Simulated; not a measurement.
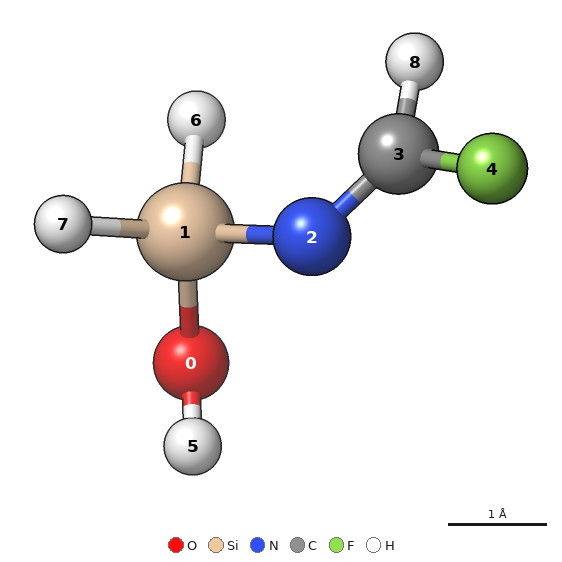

The structure as it stands in the input. Atoms are numbered from 0, in the order of the input.

The calculation was set up as follows.

```yaml
crystal:
  periodic: [false, false, false]
  atoms:
    - {symbol: O, position_ang: [-1.008232, 1.163570, 1.481955]}
    - {symbol: Si, position_ang: [-0.245830, -0.176827, 0.934713]}
    - {symbol: N, position_ang: [-0.220744, -0.160660, -0.797651]}
    - {symbol: C, position_ang: [0.777136, -0.209262, -1.521695]}
    - {symbol: F, position_ang: [0.674086, -0.177891, -2.853446]}
    - {symbol: H, position_ang: [-1.885693, 1.346622, 1.142162]}
    - {symbol: H, position_ang: [1.114714, -0.128183, 1.527089]}
    - {symbol: H, position_ang: [-0.951377, -1.423502, 1.317478]}
    - {symbol: H, position_ang: [1.834539, -0.280069, -1.247705]}
basis:
  gaussian: {orbitals: def2-SVP}
hamiltonian: {xc: {name: BLYP}}
md: {timestep: 1 fs, n_steps: 30, ensemble: nve, temperature: 300, initial_velocities: maxwell_boltzmann, seed: 124}
```

It was started with:

```sh
dft run in.yaml --threads 2 --pin off --events-out ev --progress --plain --max-ram 4352MiB
```

Output (its end):

```
mean field -15224.89628749 eV, -559.5046187599 hartree, gradient 2.0e-5 eV, S^2 0.000000; 1 other end points of the search recorded, 0 dependent functions left out
the calculation of the forces begins
reference -15224.89658745 eV, -559.5046297832 hartree; 24, 24 occupied and 70, 70 virtual orbitals, 1049 factors
md step    30: t =    30.00 fs  T =   254.3 K  F+E_penalty+E_count = -15224.89628749 eV  E_kin = 0.230064 eV  conserved = -15224.66622303 eV  (30 SCF iters)
Total energy: -15224.89658745 eV, -559.5046297832 hartree
Atom 0 at    -1.005878     1.169688     1.537542 Å, force    -0.822186    -0.077772     0.180597 eV/Å
Atom 1 at    -0.233103    -0.186721     0.947805 Å, force    -0.009345     0.923540    -1.499384 eV/Å
Atom 2 at    -0.313517    -0.085105    -0.857995 Å, force     0.124623    -0.304448     0.594884 eV/Å
Atom 3 at     0.742020    -0.191578    -1.534853 Å, force    -0.277388    -0.206283     0.654736 eV/Å
Atom 4 at     0.742603    -0.228905    -2.870633 Å, force    -0.071599     0.136640    -0.769673 eV/Å
Atom 5 at    -1.965638     1.172605     1.314518 Å, force     0.357933     0.182735     0.144254 eV/Å
Atom 6 at     1.149272     0.012280     1.376589 Å, force     0.648441    -0.185929     0.339976 eV/Å
Atom 7 at    -0.827017    -1.476843     1.292739 Å, force    -0.286452    -0.515633     0.300633 eV/Å
Atom 8 at     1.779832    -0.313735    -1.172616 Å, force     0.335974     0.047150     0.053976 eV/Å
Dipole moment:     0.007818    -0.157186     0.216431 e Å
```

The run converged.

The calculation behind this (9 atoms in its input) took 46 s (wall time) on 2 threads of Arm Neoverse V1. The host was shared, and the program was a development build.
